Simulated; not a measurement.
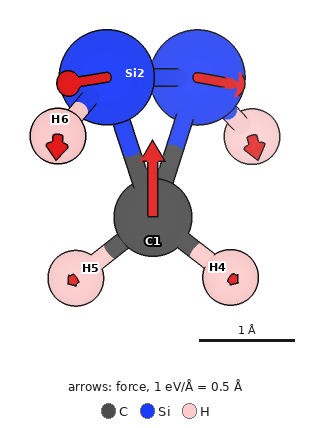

Starting geometry of CH₄Si₂ with the computed forces as red arrows. A ball-and-stick model, seen from a free direction.

These are results of RKS PBE0-D4/def2-TZVP, not measurements.

Input
```yaml
crystal:
  periodic: [false, false, false]
  atoms:
    - {symbol: C, position_ang: [-0.430340, 0.000880, -0.219190]}
    - {symbol: Si, position_ang: [0.527290, 0.932460, 1.150270]}
    - {symbol: Si, position_ang: [1.254500, -0.903480, -0.282650]}
    - {symbol: H, position_ang: [-1.291810, -0.587890, 0.096300]}
    - {symbol: H, position_ang: [-0.709130, 0.578630, -1.100480]}
    - {symbol: H, position_ang: [-0.454290, 1.955860, 1.715070]}
    - {symbol: H, position_ang: [1.103780, -1.976460, -1.359330]}
basis:
  gaussian: {orbitals: def2-TZVP}
hamiltonian: {xc: pbe0, dispersion: d4}
relax: {f_tol: 0.005, max_steps: 200}
```

Launched with:
```bash
dft run in.yaml --threads 2 --pin off --events-out ev --progress --plain --max-ram 4352MiB
```

**What follows when this structure is relaxed?**

It isn't relaxed: the largest force vector, on Si atoms, is 2.43 eV/Å. The final displacements have little in common with the starting forces (cosine between the two patterns 0.06). After 22 accepted moves (23 points after the start) the energy has fallen by 38.9 kcal/mol. Largest force component: 1.9 eV/Å at the start, 0.00046 eV/Å at the end. The line search rejected the trial step at point 21 of the run, counted from 0. The largest moves after the best rigid fit, 1.70 Å, are those of H6 and H7. By element the largest moves are H 1.70 Å, Si 0.86 Å, C 0.41 Å. Among the contacts that change: Si2–Si3 2.440 → 3.251 Å, C1–Si2 1.913 → 1.888 Å, C1–H4 1.090 → 1.106 Å. Bond angles that change, for instance: Si2–C1–Si3 79.2° → 118.9°, Si2–C1–H4 116.8° → 99.6°, C1–Si3–H7 105.6° → 94.6°. Among other motions, groups turn about C1–Si2 by about 110°, C1–Si3 by about 110°. Cost: 40 s on 2 threads of Arm Neoverse V2 (shared host).
